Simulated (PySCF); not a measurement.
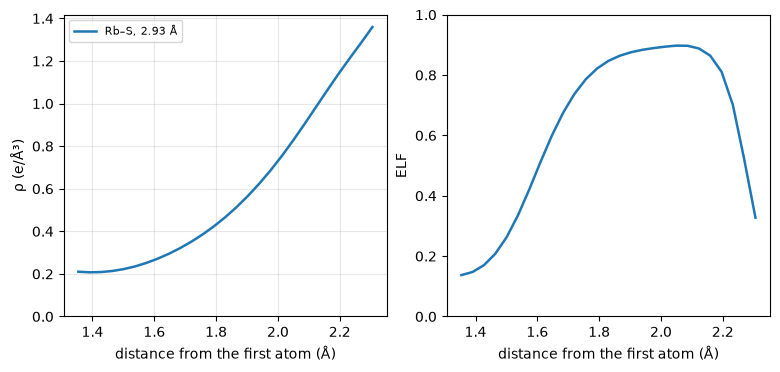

Figure 1: RbS (doublet). Electron density and electron localisation function along straight lines between neighbouring atoms. The curves leave out the atomic cores.

The calculation used PBE0/x2c-TZVPall, spin-free X2C-1e, Gaussian nucleus, at a bond length of 2.928 Å (PySCF 2.14.0).

What can be read from the curves?

Answer. Rb–S (2.93 Å): ρ at the midpoint is about 0.21 e/Å³; the ELF peaks at about 0.90 in the valence shell of S, 0.9 Å from its nucleus, and is about 0.20 at the midpoint; a closed-shell, largely ionic contact.
